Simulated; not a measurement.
Input file:

```
crystal:
  periodic: [false, false, false]
  atoms:
    - {symbol: Si, position_ang: [0.061328, 0.555485, 1.138306]}
    - {symbol: O, position_ang: [0.013752, 0.092944, -0.692717]}
    - {symbol: Si, position_ang: [-0.622453, -1.227550, -1.460724]}
    - {symbol: F, position_ang: [0.592541, 0.977326, 2.599124]}
    - {symbol: F, position_ang: [-0.254313, -0.970492, 1.506255]}
    - {symbol: O, position_ang: [-1.145384, 1.631383, 1.010607]}
    - {symbol: H, position_ang: [1.243100, 0.437754, -0.480161]}
    - {symbol: O, position_ang: [1.659184, 0.949703, 0.434493]}
    - {symbol: H, position_ang: [-2.047955, -1.369737, -1.077246]}
    - {symbol: H, position_ang: [-0.516418, -0.987034, -2.922029]}
    - {symbol: H, position_ang: [0.126429, -2.461921, -1.116363]}
    - {symbol: H, position_ang: [-1.570819, 1.658738, 0.152877]}
    - {symbol: H, position_ang: [2.461006, 0.713301, 0.907678]}
basis:
  gaussian: {orbitals: def2-TZVPP}
hamiltonian: {xc: pbe0, dispersion: d4}
output: {orbitals: {seedname: orbitals}}
```

Run with:

```sh
dft run in.yaml --threads 4 --pin off --events-out ev --progress --plain --max-ram 41984MiB --backend cuda --devices 0, --max-vram 37GiB
```

A transition-state structure; geometry: PBE0-D4/def2-TZVP.

These are results of RKS PBE0-D4/def2-TZVPP, not measurements.

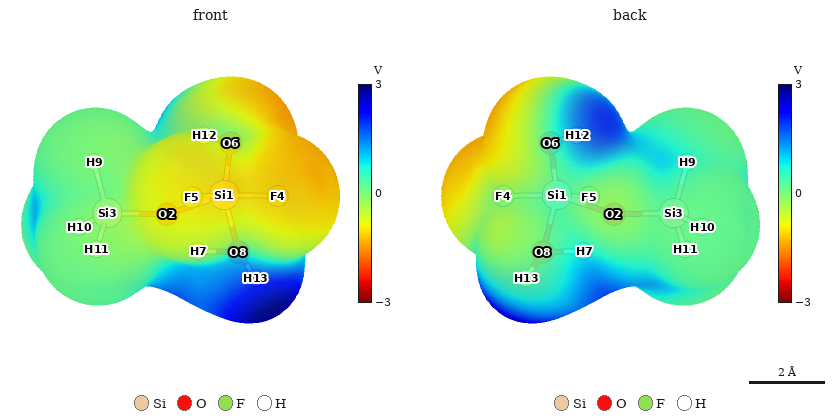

F₂H₆O₃Si₂. The electrostatic potential painted on the density surface at 0.001 e/bohr³, seen from the front and from behind; red is negative and blue positive.

Where is the surface potential most negative and most positive?

Answer. The most negative region (about −1.4 V, or −32 kcal/mol for a unit charge) lies over O6, the most positive (about +2.9 V, or +67 kcal/mol for a unit charge) over H13. O6 is a likely acceptor of a hydrogen bond.

Time and hardware: the PBE0-D4/def2-TZVPP run behind this (13 atoms in its input) took 3.1 s of wall time on one NVIDIA H100 GPU, with 4 threads of AMD EPYC 7R13. The host and GPU were shared, so the time is rough. The program was a development build.
